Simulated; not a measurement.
Input

```
crystal:
  lattice:
    - [3.0177475988, -1.7408965907, 0.0210282436]
    - [3.0177475988, 1.7408965907, 0.0210282436]
    - [-2.1561246969, 0.0, 8.9860109618]
  atoms:
    - { symbol: Cd, position: [0.7179665687, 0.7179665687, 0.1487668451] }
    - { symbol: Cd, position: [0.2820334313, 0.2820334313, 0.8512331549] }
    - { symbol: Hg, position: [0.5, 0.5, 0.5] }
    - { symbol: O, position: [0.4295414156, 0.4295414156, 0.27837119] }
    - { symbol: O, position: [0.0, 0.0, 0.0] }
    - { symbol: O, position: [0.5704585844, 0.5704585844, 0.72162881] }
basis:
  ecutwfc: 420
kpoints:
  mp_grid: { grid: [12, 12, 4] }
hamiltonian:
  xc: pbe
scf:
  occupations: { method: fermi_dirac, width: 0.15 }
output:
  forces: true
  stress: true
  eigenvalues: true
  write_density: true
  write_potential: true
  elf: true
  volumetric_format: npy
relax:
  adjacent_minimum: "off"
  f_tol: 0.001
  max_steps: 60
  cell: { stress_tol: 0.01 }
```

Run with:

```sh
dft run input.yaml --threads 1 --pin off --max-ram 2560MiB --backend cpu --events-out ev --progress --plain --runs-dir out
```

Below, planes, directions and counts refer to the conventional cell (a = 3.48 Å, b = 3.48 Å, c = 27.01 Å, α = 89.96°, β = 90.04°, γ = 120.00°).

The fields are those of the relaxed geometry.

Space group R-3m; a structure generated by program, which may or may not match a known phase.

These are results of DFT PBE, scalar-relativistic, plane waves, PAW, not measurements.

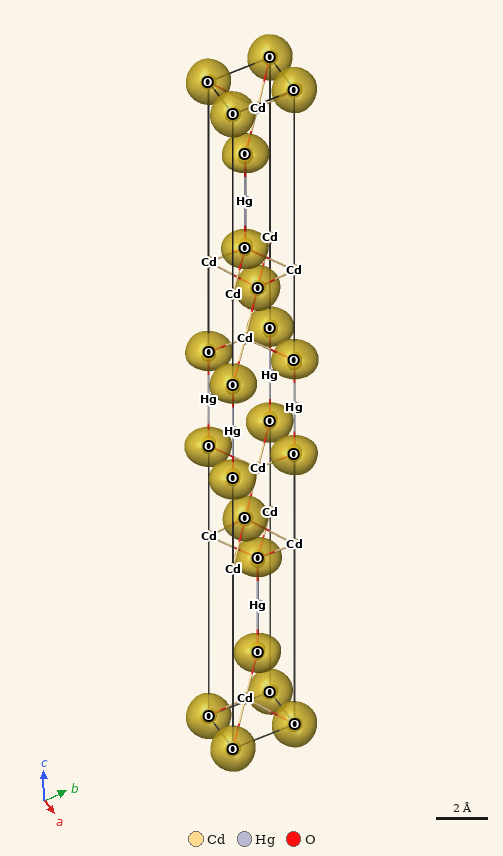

Cd₂HgO₃. Isosurface of the ELF at 0.65 (yellow), seen at an oblique angle. Only the valence region is drawn (cores and ρ < 0.01 e/Å³ removed). Sticks mark near contacts.

Core electrons are frozen (PAW), and the valence fields are smoothed inside the atomic spheres.

Q: Describe the localisation domains.

A: The ELF exceeds this value in nine regions wrapped around O (the valence shell of each), counted in one cell of 18 atoms. Any copies at cell faces, edges or corners count once.

Values along some short contacts:
Hg–O (2.00 Å): the ELF peaks at about 0.75 in the valence shell of O, 0.6 Å from its nucleus, and is about 0.25 at the midpoint; no shared electron pair shows on this line. Cd–O (2.33 Å): the ELF peaks at about 0.85 in the valence shell of O, 0.6 Å from its nucleus, and drops to about 0.10 between the two atoms (no shared electron pair shows on this line).

Time and hardware: the PBE cell relaxation behind this (6 atoms in its input) took 4.5 min on one thread of Intel Xeon 6975P-C (Granite Rapids), with a peak memory of 0.79 GiB. The host was shared, and the program was a development build.
